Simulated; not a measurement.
## A hypothetical structure for LaGe2Pb2

This structure for LaGe2Pb2 is made up. Its elements were placed in a known structure type with a cell scaled to their sizes. What cell does the guess relax to, and how far off was it?

Calculated with an electronic-structure code; DFT, PBE, plane-wave PAW, files of the set soft_1, scalar-relativistic, no spin, cell and ions relaxed at zero pressure; PAW set soft_1.

**1. The structure**

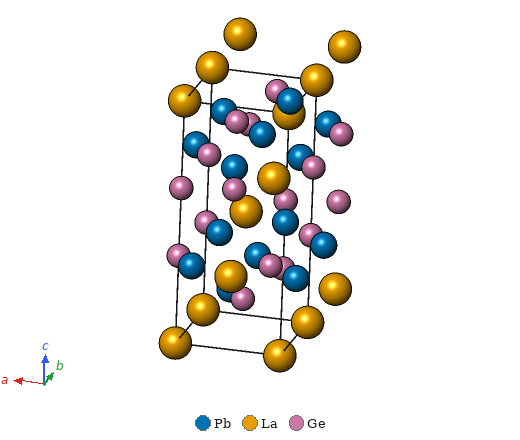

The cell as given, from a free direction (lead blue, lanthanum orange, germanium pink). 1×2×1 cells are drawn. This picture shows the conventional cell, with its axes. Some periodic images of atoms are drawn too.

**2. Relaxing cell and atoms**

The guess takes its coordinates from another compound and its volume from a rule, so the cell and any free coordinates are relaxed together.

Input file input.yaml:

```yaml
crystal:
  lattice:
    - [-2.4445, 2.4445, 5.801]
    - [2.4445, -2.4445, 5.801]
    - [2.4445, 2.4445, -5.801]
  atoms:
    - { symbol: Pb, position: [0.75, 0.25, 0.5] }
    - { symbol: Pb, position: [0.25, 0.75, 0.5] }
    - { symbol: La, position: [0.0, 0.0, 0.0] }
    - { symbol: Ge, position: [0.3601, 0.3601, 0.0] }
    - { symbol: Ge, position: [0.6399, 0.6399, 0.0] }
kpoints:
  mp_grid: { grid: [8, 8, 8] }
scf:
  occupations: { method: fermi_dirac, width: 0.05 }
hamiltonian:
  xc: pbe
  pseudopotentials: { kind: paw, paw: { folder: soft_1 } }
relax:
  f_tol: 0.015
  max_steps: 70
  cell: {}
output:
  forces: true
  stress: true
```

Started as:

```bash
$ dft run input.yaml --threads 4 --pin off --max-ram 8192MiB --backend cpu --events-out ev --progress --plain --runs-dir out
```

Numbers of over 12 decimals in the logs are rounded to 6 here.

What it wrote:

```text
Engine: dft, aarch64-unknown-linux-gnu
Pseudopotentials: kind: paw
Pseudopotential: Pb, paw, valence charge 14, recommended cutoff 420 eV (normal), soft_1/Pb.paw
Pseudopotential: La, paw, valence charge 11, recommended cutoff 420 eV (normal), soft_1/La.paw
Pseudopotential: Ge, paw, valence charge 14, recommended cutoff 420 eV (normal), soft_1/Ge.paw
Functional definition: PBE
  parameter kappa = 0.804
  parameter beta = 0.066725
  exchange = pbe_x(kappa = kappa, mu = beta*pi^2/3)
  correlation = pbe_c(beta = beta)
Crystal: 5 atoms, lattice volume = 138.657 Å³
Basis set: ecut = 420 eV, 2711 PW (Γ), exchange–correlation on 96×96×96 points (8 copies of the dense FFT grid, shifted against one another)
Bands: 41, of which v1, the nominal top of the filled ones, is band 34 counted from 1 (33 counted from 0)
Symmetry: 16 space group operations
Space group: I4/mmm (ITA 139), of the structure as read, at distance tolerance 5.2e-5 Å
k-points: 59 of 512
Non-local potential: Pb, projectors of the file, l = 0: 2, l = 1: 2, l = 2: 2, l = 3: 1
Non-local potential: La, projectors of the file, l = 0: 3, l = 1: 2, l = 2: 2, l = 3: 3
Non-local potential: Ge, projectors of the file, l = 0: 2, l = 1: 2, l = 2: 3, l = 3: 1
PAW form: soft (Blöchl's): semilocal exchange-correlation on the pseudo side does not see the compensation charge
PAW one-centre angular grid: Pb, 590 points (default); XC on 64 Gauss nodes
PAW one-centre angular grid: La, 590 points (default); XC on 64 Gauss nodes
PAW one-centre angular grid: Ge, 590 points (default); XC on 64 Gauss nodes
Initial density: superposition of atomic densities (chi_scale 0.1, normalization cell, long waves kept (reshape's long-wave potential 0.01 eV rms))
Initial wavefunctions: pseudopotential atomic-orbital guess
Functional: x = pbe(κ = 0.804, μ = 0.219515), c = pbe(β = 0.066725)
SCF iter   1: F=—  HF=-38662.359269 eV  |F-HF|=—  |Δ(HF+E_count)|=         —  Δρ=2.41e-1  dr2=1.41e2  ethr=3.10e-3  ⟨swp⟩=6.1  Hψ=9557  notcnv=0
preconditioner: auto → Kerker (q_TF=auto, 2.417 Å⁻¹)  [metal: Δε(μ)=0.004 eV  Ē_g=14.570 eV  σ=0.050 eV  W_gap=0.02  n_scr=32 (ndim 8)  ℏωp=25.4 eV  f_vac=0.000  D(μ)=45.11/eV (n_scr^D=1062)]
SCF iter   2: F=—  HF=-38659.214868 eV  |F-HF|=—  |Δ(HF+E_count)|=    3.14e0  Δρ=1.34e-1  dr2=4.53e1  ethr=3.10e-3  ⟨swp⟩=6.9  Hψ=16391  notcnv=0  defer=4
automatic band count: the SCF goes on with 48 bands, as 41 were too few: the levels above may hold too much charge
SCF iter   3: F=—  HF=-38659.047865 eV  |F-HF|=—  |Δ(HF+E_count)|=   1.67e-1  Δρ=1.50e-1  dr2=4.34e1  ethr=3.10e-3  ⟨swp⟩=3.0  Hψ=6299  notcnv=0  defer=79
SCF iter   4: F=—  HF=-38657.347382 eV  |F-HF|=—  |Δ(HF+E_count)|=    1.70e0  Δρ=1.70e-2  dr2=4.02e-1  ethr=3.10e-3  ⟨swp⟩=3.0  Hψ=3998  notcnv=0  defer=79
SCF iter   5: F=—  HF=-38657.276096 eV  |F-HF|=—  |Δ(HF+E_count)|=   7.13e-2  Δρ=1.00e-2  dr2=1.75e-1  ethr=6.01e-4  ⟨swp⟩=2.6  Hψ=3854  notcnv=0  defer=58
SCF iter   6: F=—  HF=-38657.253601 eV  |F-HF|=—  |Δ(HF+E_count)|=   2.25e-2  Δρ=6.18e-3  dr2=6.95e-2  ethr=2.61e-4  ⟨swp⟩=2.0  Hψ=3387  notcnv=0  defer=58
SCF iter   7: F=—  HF=-38657.247474 eV  |F-HF|=—  |Δ(HF+E_count)|=   6.13e-3  Δρ=4.63e-3  dr2=3.63e-2  ethr=1.04e-4  ⟨swp⟩=2.0  Hψ=3009  notcnv=0  defer=58
SCF iter   8: F=—  HF=-38657.240595 eV  |F-HF|=—  |Δ(HF+E_count)|=   6.88e-3  Δρ=1.67e-3  dr2=4.47e-3  ethr=5.42e-5  ⟨swp⟩=2.0  Hψ=4210  notcnv=0  defer=58
SCF iter   9: F=—  HF=-38657.239568 eV  |F-HF|=—  |Δ(HF+E_count)|=   1.03e-3  Δρ=9.52e-4  dr2=1.32e-3  ethr=6.67e-6  ⟨swp⟩=2.1  Hψ=5187  notcnv=0  defer=57
SCF iter  10: F=—  HF=-38657.239211 eV  |F-HF|=—  |Δ(HF+E_count)|=   3.57e-4  Δρ=4.83e-4  dr2=3.52e-4  ethr=1.97e-6  ⟨swp⟩=2.2  Hψ=4071  notcnv=0  defer=57
SCF iter  11: F=—  HF=-38657.239106 eV  |F-HF|=—  |Δ(HF+E_count)|=   1.05e-4  Δρ=1.90e-4  dr2=5.77e-5  ethr=5.25e-7  ⟨swp⟩=2.0  Hψ=3446  notcnv=0  defer=57
SCF iter  12: F=—  HF=-38657.239015 eV  |F-HF|=—  |Δ(HF+E_count)|=   9.06e-5  Δρ=4.78e-5  dr2=4.79e-6  ethr=8.61e-8  ⟨swp⟩=2.0  Hψ=4103  notcnv=0  defer=57
SCF iter  13: F=—  HF=-38657.239015 eV  |F-HF|=—  |Δ(HF+E_count)|=   7.97e-7  Δρ=9.70e-6  dr2=2.52e-7  ethr=7.15e-9  ⟨swp⟩=2.0  Hψ=3946  notcnv=0  defer=57
SCF iter  14: F=-38657.239015 eV  HF=-38657.239015 eV  |F-HF|=1.71e-8  |Δ(HF+E_count)|=   1.82e-8  Δρ=3.73e-6  dr2=2.79e-8  ethr=1.49e-10  ⟨swp⟩=4.4  Hψ=9091  notcnv=0
SCF 1 converged in 14 iterations: F = -38657.239015 eV  dr2 = 2.79e-8
  greatest PAW one-centre occupation: 0.998 electrons in one spin orbital (limit 2), on the Ge atom at site 4 (counted from 0), in its partial waves of l = 2
relax step   1: F+E_penalty+E_count = -38657.23901465 eV  Δ(F+E_penalty+E_count) = +0.000e0 eV  max|allowed force component| = 2.012e0 eV/Å  Δτ_max = 0.0000 Å  P = +5.717 GPa  Ω = 138.657 Å³  (14 SCF iters, dr2 threshold 1.00e-7 eV, accepted)
Crystal: 5 atoms, lattice volume = 144.698 Å³
Basis set: ecut = 420 eV, 2871 PW (Γ), exchange–correlation on 96×96×96 points (8 copies of the dense FFT grid, shifted against one another)
Bands: 48, of which v1, the nominal top of the filled ones, is band 34 counted from 1 (33 counted from 0)
Initial density: handed on by an earlier stage of this run
Initial wavefunctions: those handed on with the density
iter 1 solved again at ethr=6.11e-5 eV; its pass at ethr=3.10e-3 eV (dr2=4.10e-2 eV) is discarded
SCF iter   1: F=—  HF=-38658.116619 eV  |F-HF|=—  |Δ(HF+E_count)|=         —  Δρ=7.19e-3  dr2=4.08e-2  ethr=6.11e-5  ⟨swp⟩=2.0  Hψ=17584  notcnv=0
preconditioner: auto → Kerker (q_TF=auto, 2.400 Å⁻¹)  [metal: Δε(μ)=0.010 eV  Ē_g=17.211 eV  σ=0.050 eV  W_gap=0.05  n_scr=32 (ndim 8)  ℏωp=24.9 eV  f_vac=0.000  D(μ)=3.35/eV (n_scr^D=14)]
SCF iter   2: F=—  HF=-38658.116105 eV  |F-HF|=—  |Δ(HF+E_count)|=   5.13e-4  Δρ=4.05e-3  dr2=1.81e-2  ethr=6.08e-5  ⟨swp⟩=1.9  Hψ=3084  notcnv=0
SCF iter   3: F=—  HF=-38658.116271 eV  |F-HF|=—  |Δ(HF+E_count)|=   1.66e-4  Δρ=6.43e-4  dr2=1.29e-3  ethr=2.69e-5  ⟨swp⟩=2.0  Hψ=4028  notcnv=0
SCF iter   4: F=—  HF=-38658.116129 eV  |F-HF|=—  |Δ(HF+E_count)|=   1.42e-4  Δρ=1.54e-4  dr2=1.18e-4  ethr=1.92e-6  ⟨swp⟩=2.2  Hψ=4252  notcnv=0
SCF iter   5: F=—  HF=-38658.116046 eV  |F-HF|=—  |Δ(HF+E_count)|=   8.26e-5  Δρ=8.49e-5  dr2=1.24e-5  ethr=1.77e-7  ⟨swp⟩=2.0  Hψ=4778  notcnv=0
SCF iter   6: F=—  HF=-38658.116042 eV  |F-HF|=—  |Δ(HF+E_count)|=   3.90e-6  Δρ=3.48e-5  dr2=2.63e-6  ethr=1.85e-8  ⟨swp⟩=2.0  Hψ=4759  notcnv=0
SCF iter   7: F=—  HF=-38658.116041 eV  |F-HF|=—  |Δ(HF+E_count)|=   1.50e-6  Δρ=1.38e-5  dr2=5.40e-7  ethr=3.92e-9  ⟨swp⟩=2.0  Hψ=4649  notcnv=0
[...]
SCF 3 converged in 8 iterations: F = -38658.420426 eV  dr2 = 3.55e-8
relax step   3: F+E_penalty+E_count = -38658.42042561 eV  Δ(F+E_penalty+E_count) = -3.044e-1 eV  max|allowed force component| = 8.031e-2 eV/Å  Δτ_max = 0.1939 Å  P = +0.659 GPa  Ω = 143.025 Å³  energy of the carried Pulay correction = -6.482e-4 eV  (8 SCF iters, dr2 threshold 5.00e-7 eV, accepted)
[... from here on, the SCF cycles and remarks between the steps are left out ...]
relax step   4: F+E_penalty+E_count = -38658.49112120 eV  Δ(F+E_penalty+E_count) = -7.070e-2 eV  max|allowed force component| = 9.000e-3 eV/Å  Δτ_max = 0.0264 Å  P = -0.054 GPa  Ω = 144.743 Å³  energy of the carried Pulay correction = -8.978e-4 eV  (7 SCF iters, dr2 threshold 5.00e-7 eV, accepted)
relax step   5: F+E_penalty+E_count = -38658.64763851 eV  Δ(F+E_penalty+E_count) = -1.565e-1 eV  max|allowed force component| = 1.839e-1 eV/Å  Δτ_max = 0.0760 Å  P = -0.499 GPa  Ω = 145.399 Å³  energy of the carried Pulay correction = -9.922e-4 eV  (7 SCF iters, dr2 threshold 5.00e-7 eV, accepted)
relax step   6: F+E_penalty+E_count = -38658.81429335 eV  Δ(F+E_penalty+E_count) = -1.667e-1 eV  max|allowed force component| = 3.362e-1 eV/Å  Δτ_max = 0.0234 Å  P = -0.491 GPa  Ω = 144.356 Å³  energy of the carried Pulay correction = -8.419e-4 eV  (7 SCF iters, dr2 threshold 5.00e-7 eV, accepted)
relax step   7: F+E_penalty+E_count = -38658.90795999 eV  Δ(F+E_penalty+E_count) = -9.367e-2 eV  max|allowed force component| = 9.328e-1 eV/Å  Δτ_max = 0.1062 Å  P = +0.753 GPa  Ω = 141.740 Å³  energy of the carried Pulay correction = -4.596e-4 eV  (8 SCF iters, dr2 threshold 5.00e-7 eV, accepted)
relax step   8: F+E_penalty+E_count = -38658.96170849 eV  Δ(F+E_penalty+E_count) = -5.375e-2 eV  max|allowed force component| = 2.286e-1 eV/Å  Δτ_max = 0.0231 Å  P = +0.439 GPa  Ω = 141.332 Å³  energy of the carried Pulay correction = -3.994e-4 eV  (7 SCF iters, dr2 threshold 5.00e-7 eV, accepted)
relax step   9: F+E_penalty+E_count = -38658.93089230 eV  Δ(F+E_penalty+E_count) = +3.082e-2 eV  max|allowed force component| = 4.895e-1 eV/Å  Δτ_max = 0.0472 Å  P = +0.505 GPa  Ω = 141.136 Å³  energy of the carried Pulay correction = -3.703e-4 eV  (8 SCF iters, dr2 threshold 5.00e-7 eV, rejected (line search))
relax step  10: F+E_penalty+E_count = -38658.97339410 eV  Δ(F+E_penalty+E_count) = -1.169e-2 eV  max|allowed force component| = 1.336e-2 eV/Å  Δτ_max = 0.0054 Å  P = -0.357 GPa  Ω = 143.697 Å³  energy of the carried Pulay correction = -7.462e-4 eV  (11 SCF iters, accepted)
relax step  11: F+E_penalty+E_count = -38658.97470010 eV  Δ(F+E_penalty+E_count) = -1.306e-3 eV  max|allowed force component| = 5.313e-3 eV/Å  Δτ_max = 0.0015 Å  P = +0.008 GPa  Ω = 142.682 Å³  energy of the carried Pulay correction = -5.981e-4 eV  (6 SCF iters, dr2 threshold 3.75e-7 eV, accepted)
relax step  12: F+E_penalty+E_count = -38658.99156022 eV  Δ(F+E_penalty+E_count) = -1.686e-2 eV  max|allowed force component| = 1.368e-3 eV/Å  Δτ_max = 0.0000 Å  P = +0.203 GPa  Ω = 142.682 Å³  stress off target by 5.80e-1 GPa  SCF on the basis re-selected at this cell (its energy is not comparable with the rows above)  (8 SCF iters)
relax step  13: F+E_penalty+E_count = -38658.99387183 eV  Δ(F+E_penalty+E_count) = -2.312e-3 eV  max|allowed force component| = 5.062e-3 eV/Å  Δτ_max = 0.0053 Å  P = +0.049 GPa  Ω = 143.187 Å³  energy of the carried Pulay correction = -7.846e-5 eV  (5 SCF iters, dr2 threshold 5.00e-7 eV, accepted)
relax step  14: F+E_penalty+E_count = -38658.99395883 eV  Δ(F+E_penalty+E_count) = -8.699e-5 eV  max|allowed force component| = 8.898e-4 eV/Å  Δτ_max = 0.0009 Å  P = -0.005 GPa  Ω = 143.355 Å³  energy of the carried Pulay correction = -1.040e-4 eV  (5 SCF iters, dr2 threshold 4.41e-8 eV, accepted)
iter 1 solved again at ethr=5.58e-8 eV; its pass at ethr=3.10e-3 eV (dr2=3.74e-5 eV) is discarded
SCF iter   1: F=—  HF=-38658.994043 eV  |F-HF|=—  |Δ(HF+E_count)|=         —  Δρ=3.58e-5  dr2=1.10e-7  ethr=5.58e-8  ⟨swp⟩=3.3  Hψ=19757  notcnv=0
preconditioner: auto → Kerker (q_TF=auto, 2.403 Å⁻¹)  [metal: Δε(μ)=0.048 eV  Ē_g=17.377 eV  σ=0.050 eV  W_gap=0.23  n_scr=32 (ndim 8)  ℏωp=25.0 eV  f_vac=0.000  D(μ)=2.45/eV (n_scr^D=10)]
SCF iter   2: F=—  HF=-38658.994060 eV  |F-HF|=—  |Δ(HF+E_count)|=   1.75e-5  Δρ=1.84e-5  dr2=4.39e-8  ethr=1.65e-10  ⟨swp⟩=2.3  Hψ=4830  notcnv=0
SCF iter   3: F=—  HF=-38658.994064 eV  |F-HF|=—  |Δ(HF+E_count)|=   3.52e-6  Δρ=1.59e-6  dr2=6.42e-9  ethr=6.56e-11  ⟨swp⟩=2.6  Hψ=4750  notcnv=0
SCF iter   4: F=—  HF=-38658.994064 eV  |F-HF|=—  |Δ(HF+E_count)|=   6.37e-9  Δρ=1.36e-6  dr2=2.44e-9  ethr=9.58e-12  ⟨swp⟩=2.0  Hψ=3584  notcnv=0
SCF iter   5: F=—  HF=-38658.994064 eV  |F-HF|=—  |Δ(HF+E_count)|=   1.42e-8  Δρ=3.11e-7  dr2=1.49e-10  ethr=3.64e-12  ⟨swp⟩=2.0  Hψ=4755  notcnv=0
SCF iter   6: F=-38658.994064 eV  HF=-38658.994064 eV  |F-HF|=7.28e-12  |Δ(HF+E_count)|=  2.62e-10  Δρ=6.21e-8  dr2=4.91e-12  ethr=1.00e-12  ⟨swp⟩=4.5  Hψ=9079  notcnv=0
SCF 15 converged in 6 iterations: F = -38658.994064 eV  dr2 = 4.91e-12
relax step  15: F+E_penalty+E_count = -38658.99406391 eV  Δ(F+E_penalty+E_count) = -1.051e-4 eV  max|allowed force component| = 9.392e-4 eV/Å  Δτ_max = 0.0000 Å  P = -0.006 GPa  Ω = 143.355 Å³  stress off target by 1.01e-2 GPa  SCF on the basis re-selected at this cell (its energy is not comparable with the rows above)  (6 SCF iters)
basis re-selected at this cell: Δ(F+E_penalty+E_count) = -1.051e-4 eV, ΔP = -0.000 GPa vs the last step (what re-selecting the basis moved, of the pressure what is left beyond the Pulay correction that the steps carried, after the strain that the cell walked since its last selection, with what the two solves' SCF thresholds leave and, on support functions, any second-order correction that the steps lacked; it is no m [...]
SCF converged after 6 iterations
Free energy (F): -38658.994064 eV
Harris-Foulkes:  -38658.994064 eV  (|F-HF|=7.28e-12)
Internal energy: -38658.973318 eV  (E = F + TS)
E sigma→0 (E₀):  -38658.983691 eV
Entropy (-TS):   -0.020745 eV (-4.149 meV/atom)
Fermi energy:    10.277224 eV
--- Per-component energies (eV) ---
  E_band       = -388.191128
  E_kinetic    = 953.684614
  E_local      = -6997.643085  (includes V_loc(G=0)·N_el)
  E_nonlocal   = 1129.037531
  E_hartree    = 3131.430412
  E_xc         = -697.337754
  E_vxc        = -550.359027  (∫ρ·V_xc dr)
  E_paw        = -30224.258058  (= ΣΔE_a)
  E_vpaw       = -1185.772072  (= ΣTr[D̂ρ^β])
  E_aug_tail   = 0.000022  (compensation charges beyond the density's cutoff)
  E_ewald      = -5953.887000
  E_smearing   = -0.020745  (= −TS)
  E_closure    = 0.000000  (closes the sum)
  Σ components = -38658.994064   (vs F -38658.994064, Δ=0.00e0)
--- Forces (eV/Å), atoms counted from 1 ---
  atom   1  Pb     0.00000000    -0.00000000     0.00000000
  atom   2  Pb    -0.00000000    -0.00000000     0.00000000
  atom   3  La     0.00000000     0.00000000     0.00000000
  atom   4  Ge     0.00000000     0.00000000     0.00093924
  atom   5  Ge     0.00000000     0.00000000    -0.00093924
  max |Σ_I F_I| component: 4.34e-17 eV/Å
--- Stress (GPa, compression-positive) ---
       -0.010127       0.000000       0.000000
        0.000000      -0.010127       0.000000
        0.000000       0.000000       0.002679
  P = ⅓ Tr σ = -0.0059 GPa (-0.059 kbar)
--- Relaxed structure (13 steps of the walk, 12 accepted, 2 SCFs on fresh bases) ---
  F+E_penalty+E_count = -38658.99406391 eV   max|allowed force component| = 9.392e-4 eV/Å   (the final SCF, on the basis selected at the relaxed cell)
  cell:  # Å, volume = 143.3552 Å³
    - [-2.273390, 2.273390, 6.934349]
    - [2.273390, -2.273390, 6.934349]
    - [2.273390, 2.273390, -6.934349]
  atoms:
    - { symbol: Pb, position: [0.750000, 0.250000, 0.500000] }
    - { symbol: Pb, position: [0.250000, 0.750000, 0.500000] }
    - { symbol: La, position: [-8.971160882486505e-19, -8.971160882486503e-19, 0] }
    - { symbol: Ge, position: [0.412645, 0.412645, 0] }
    - { symbol: Ge, position: [0.587355, 0.587355, 0] }
```

Wall time 80 s (4 threads of Arm Neoverse V2, shared host); peak memory 0.79 GiB.

The steps of the relaxation:

| step | energy less that of the first step (eV) | largest force component (eV/Å) | pressure (GPa) | volume (Å³) |
| --- | --- | --- | --- | --- |
| 1 | 0.0000 | 2.0119 | 5.72 | 138.66 |
| 2 | -0.8770 | 1.2597 | 0.71 | 144.70 |
| 3 | -1.1814 | 0.0803 | 0.66 | 143.02 |
| 4 | -1.2521 | 0.0090 | -0.05 | 144.74 |
| 5 | -1.4086 | 0.1839 | -0.50 | 145.40 |
| 6 | -1.5753 | 0.3362 | -0.49 | 144.36 |
| 7 | -1.6689 | 0.9328 | 0.75 | 141.74 |
| 8 | -1.7227 | 0.2286 | 0.44 | 141.33 |
| 9 | -1.6919 | 0.4895 | 0.51 | 141.14 |
| 10 | -1.7344 | 0.0134 | -0.36 | 143.70 |
| 11 | -1.7357 | 0.0053 | 0.01 | 142.68 |
| 12* | -1.7525 | 0.0014 | 0.20 | 142.68 |
| 13 | -1.7549 | 0.0051 | 0.05 | 143.19 |
| 14 | -1.7549 | 0.0009 | -0.01 | 143.36 |
| 15* | -1.7550 | 0.0009 | -0.01 | 143.36 |

Relaxation steps marked * repeat the geometry before them on a plane-wave basis chosen anew for their cell, so energy and pressure can jump there. Relaxation step 9 was tried and not accepted.

The run keeps the 16 symmetry operations that it works with, so distortions that break them were not tested.

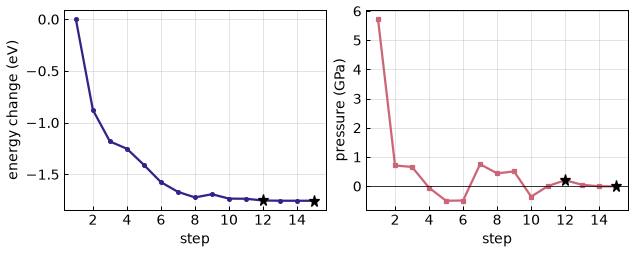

Energy and pressure along the relaxation. Stars mark steps on a basis chosen anew.

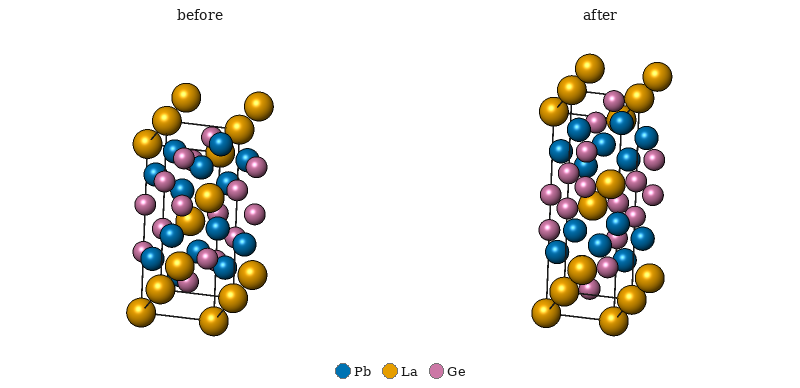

The structure before and after the relaxation, drawn at the same scale.

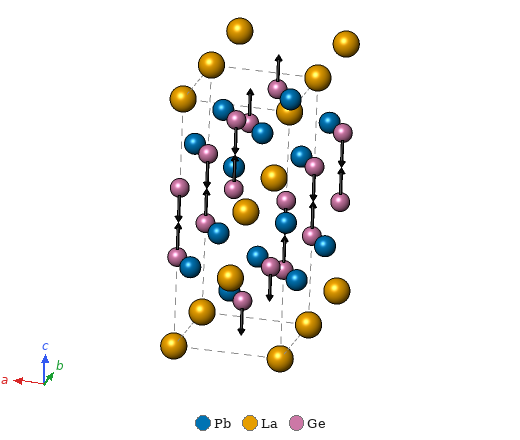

Displacements in the relaxation, exaggerated, measured against the changing cell; the longest in the cell stands for 0.73 Å. 1×2×1 conventional cells are drawn. Some periodic images of atoms are drawn too.

| cell as run | before | after | change |
| --- | --- | --- | --- |
| a (Å) | 6.753 | 7.643 | +13.2 % |
| b (Å) | 6.753 | 7.643 | +13.2 % |
| c (Å) | 6.753 | 7.643 | +13.2 % |
| α (°) | 137.56 | 145.39 | +5.7 % |
| β (°) | 137.56 | 145.39 | +5.7 % |
| γ (°) | 61.58 | 49.75 | -19.2 % |
| volume (Å³/atom) | 27.73 | 28.67 | +3.4 % |

The atoms that moved most (Å, as changes of fractional coordinates times the final cell):

| atom | dx | dy | dz | length |
| --- | --- | --- | --- | --- |
| Ge4 | 0.000 | 0.000 | 0.729 | 0.729 |
| Ge5 | 0.000 | 0.000 | -0.729 | 0.729 |

The relaxed structure:

```xyz
5
Lattice="-2.2734 2.2734 6.9343 2.2734 -2.2734 6.9343 2.2734 2.2734 -6.9343" Properties=species:S:1:pos:R:3 pbc="T T T"
Pb    0.0000    2.2734    3.4672
Pb    2.2734    0.0000    3.4672
La    0.0000    0.0000    0.0000
Ge    0.0000    0.0000    5.7228
Ge    0.0000    0.0000    8.1459
```

This step gave:

| Quantity | Value |
| --- | --- |
| free energy | -38658.9941 eV |
| energy at zero smearing | -38658.9837 eV |
| smearing term TS | 0.02075 eV |
| Fermi energy | 10.28 eV |
| electrons | 67 |
| symmetry operations | 16 |
| pressure | -0.005858 GPa |

Shortest distances by pair of elements, guess and relaxed (not always the same contact):

| pair | guess (Å) | relaxed (Å) |
| --- | --- | --- |
| Ge–Ge | 3.246 | 2.423 |
| Ge–Pb | 2.758 | 3.203 |
| Pb–Pb | 3.457 | 3.215 |
| Ge–La | 3.819 | 3.436 |
| La–Pb | 3.793 | 4.146 |

The relaxation ends with a largest force component of 9.4e-4 eV/Å and a pressure of -0.01 GPa.

**3. What came out**

```json
{"space group, relaxed": "I4/mmm", "conventional cell": "a = 4.547, b = 4.547, c = 13.869 Å; α = 90.0°, β = 90.0°, γ = 90.0°", "volume per atom": "28.67 Å³ (guess 27.73)"}
```

LaGe2Pb2 relaxes to I4/mmm with a = 4.547, b = 4.547 and c = 13.869 Å. The guessed volume was 3 % too small. The space group I4/mmm was held in the relaxation, so the end point is a stationary structure within it and may be a saddle against distortions or other arrangements. Mesh and cutoff weren't tested. A vector of the cell changed its length by 13 %, more than the volume shows. Spin-orbit coupling is left out, which can matter for elements this heavy. No dispersion term is used, so weakly bound directions may come out too long. Nothing here tests whether the compound is stable against decomposition.

[Logs are printed without paths, hosts, clocks, repeated set-up lines and the standing remarks that a program may print on its own settings, such as how far it seeks lower states.]

[Hosts, paths, dates, database ids (printed as entryN), source tags and the programs' standing remarks are cut or masked in the printed files.]
